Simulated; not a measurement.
## TaO₃: single-point calculation (part 1 of 2)

TaO₃ (slab, 4 atoms in the cell), computed with DFT PBE+D3(BJ), scalar-relativistic, plane waves, PAW, PAW set soft_1, spin-polarised.

Figures and captions count atoms from 1; the log counts them from 0 in places.

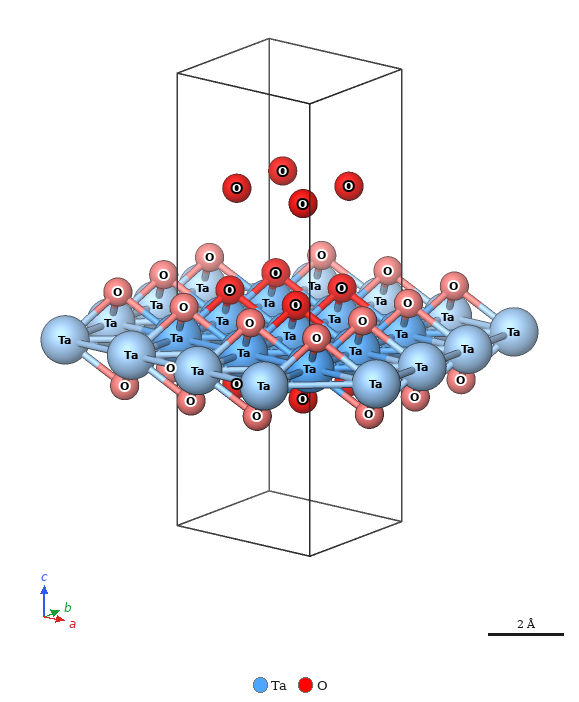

**Figure 1.** The structure (ball-and-stick view of the 2 × 2 repeat of the cell, with the vacuum cut short, seen slightly off an axis; neighbours outside the cell are drawn fainter). An atom can appear more than once, as a periodic image.

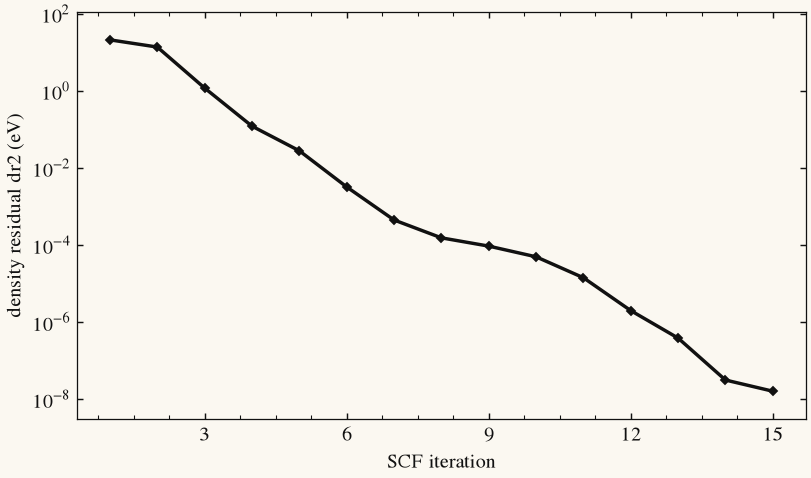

**Figure 2.** Convergence of the self-consistent field: density residual dr2 against the SCF iteration. The residual falls at every step.

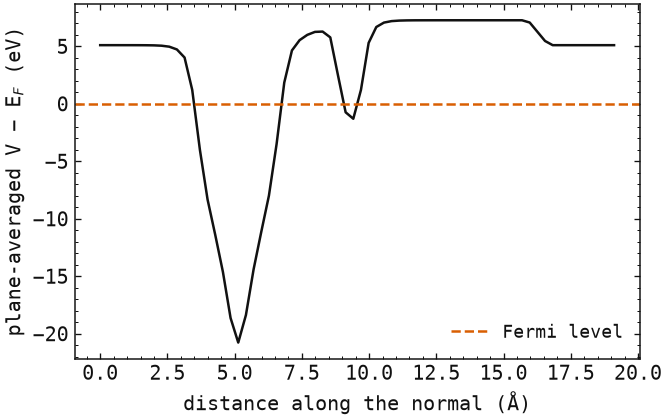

**Figure 3.** Plane average of the electrostatic potential energy of an electron across the cell, from the Fermi level. The vacuum level lies 7.26 eV above the Fermi level on the upper side and 5.09 eV on the lower.

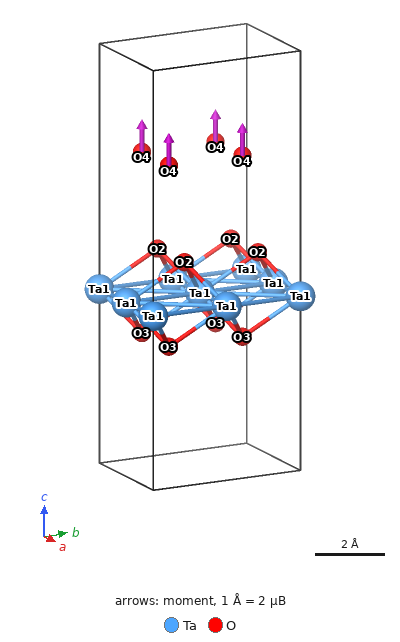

**Figure 4.** Magnetic moments of the sites as pink arrows (ball-and-stick view of the 2 × 2 repeat of the cell, with the vacuum cut short, seen slightly off an axis; atoms are numbered from 1 in the order of the input); small moments hardly show. The run is collinear, so the axis drawn is arbitrary. Site moments: O4 (1.92 μB). They are counted near the atoms and needn't add up to the moment of the cell.

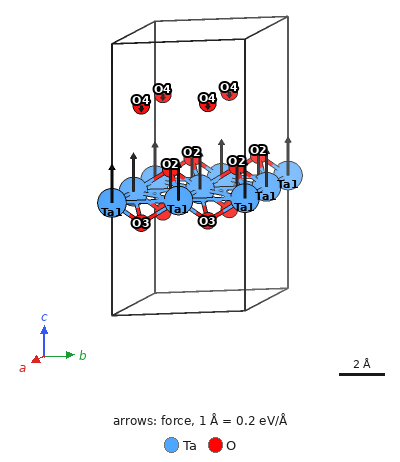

**Figure 5.** Forces on the atoms as black arrows (ball-and-stick view of the 2 × 2 repeat of the cell, with the vacuum cut short, seen slightly off an axis; atoms are numbered from 1 in the order of the input). The largest act on Ta1 (0.36 eV/Å); O2 (0.29 eV/Å). The geometry is not a stationary point of this energy.

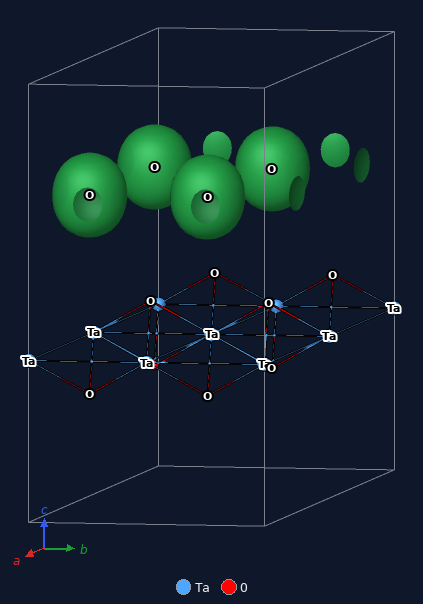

**Figure 6.** Isosurface of the spin density at +0.06 e/Å³ (green), seen at an oblique angle. Sticks mark near contacts. The spin density sits on O: +1.9 μB in one cell of 4 atoms: a single local moment. The cell of the calculation (4 atoms) carries 1.9 μB net. Core electrons are frozen (PAW), so the fields are smoothed inside the atomic spheres.

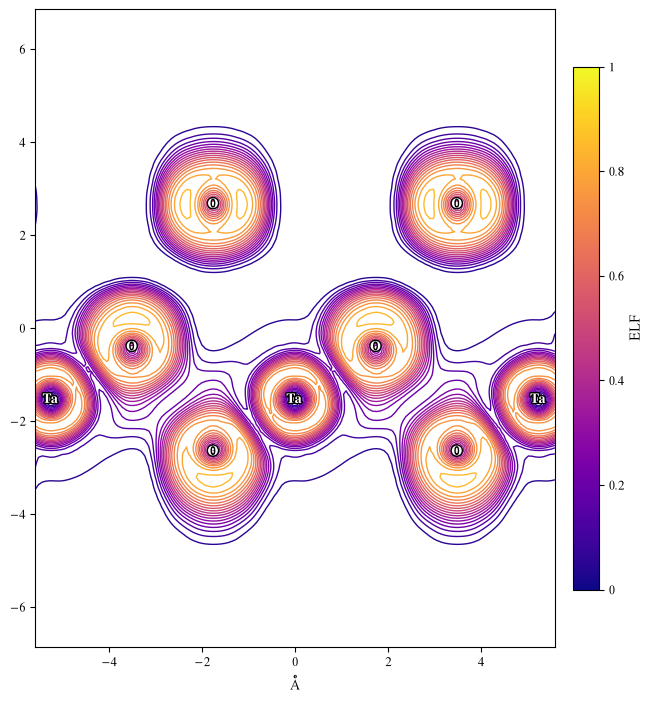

**Figure 7.** Electron localisation function on the (110) plane of the calculation cell, a cut from vacuum to vacuum. Atoms in the plane: Ta and O. Ta–O (2.08 Å): the ELF peaks at about 0.80 in the valence shell of O, 0.6 Å from its nucleus, and drops to about 0.20 between the two atoms; no shared pair; the contact is polar. The strong features right at Ta lie inside the PAW spheres (semicore, d or f shells) and say nothing about bonding.

The input that produced these results follows, with the program's output.

**Input**
```yaml
crystal:
  lattice:
    - [3.0283507987, 0.0, 0.0]
    - [-1.5141753994, 2.6226287233, 0.0]
    - [0.0, 0.0, 19.2525760668]
  atoms:
    - { symbol: Ta, position: [0.0, 0.0, 0.266265045] }
    - { symbol: O, position: [0.3333333333, 0.6666666667, 0.3247656856] }
    - { symbol: O, position: [0.6666666667, 0.3333333333, 0.2077644044] }
    - { symbol: O, position: [0.6666666667, 0.3333333333, 0.484224866], spin: 2.0 }
basis:
  ecutwfc: 420
kpoints:
  mp_grid: { grid: [9, 9, 1] }
hamiltonian:
  xc: pbe
  pseudopotentials: { kind: paw, paw: { folder: soft_1 } }
  dispersion: d3bj
scf:
  occupations: { method: gaussian, width: 0.1 }
output:
  forces: true
  eigenvalues: true
  populations: true
  write_density: true
  write_potential: true
  elf: true
  volumetric_format: npy
magnetization:
  spin_polarized: true
efield:
  axis: 3
  dipole_correction: true
  ramp_width: 0.04
```

Launch command:
```bash
dft run input.yaml --threads 1 --pin off --max-ram 3072MiB --backend cpu --events-out ev --progress --plain --runs-dir out
```

**Log**
```
Engine: dft, aarch64-unknown-linux-gnu
Pseudopotentials: kind: paw
Pseudopotential: Ta, paw, valence charge 13, recommended cutoff 420 eV (normal), [file]
Pseudopotential: O, paw, valence charge 6, recommended cutoff 420 eV (normal), [file]
Functional definition: PBE
  parameter kappa = 0.804
  parameter beta = 0.06672455060314922
  exchange = pbe_x(kappa = kappa, mu = beta*pi^2/3)
  correlation = pbe_c(beta = beta)
Crystal: 4 atoms, lattice volume = 152.909 Å³
Basis set: ecut = 420 eV, 2957 PW (Γ), exchange–correlation on 48×48×270 points (8 copies of the dense FFT grid, shifted against one another)
Bands: 21, of which v1, the nominal top of the filled ones, is band 16 counted from 1 (15 counted from 0)
Symmetry: 6 space group operations
k-points: 12 of 81 (time reversal used)
Non-local potential: Ta, projectors of the file, l = 0: 3, l = 1: 2, l = 2: 2, l = 3: 1
Non-local potential: O, projectors of the file, l = 0: 2, l = 1: 2, l = 2: 1
PAW form: soft (Blöchl's): semilocal exchange-correlation on the pseudo side does not see the compensation charge
PAW one-centre angular grid: Ta, 590 points (default); XC on 64 Gauss nodes
PAW one-centre angular grid: O, 110 points (default); XC on 64 Gauss nodes
Starting moments: Σ|m| = 2 μB on 1 of 4 sites
Initial wavefunctions: pseudopotential atomic-orbital guess
Functional: x = pbe(κ = 0.804, μ = 0.2195149727645171), c = pbe(β = 0.06672455060314922)
```

The PBE+D3(BJ) single point behind this (4 atoms in its input) took 16 s of wall time on one thread of Arm Neoverse V1, with a peak memory of 0.39 GiB. The host was shared, and the program was a development build.
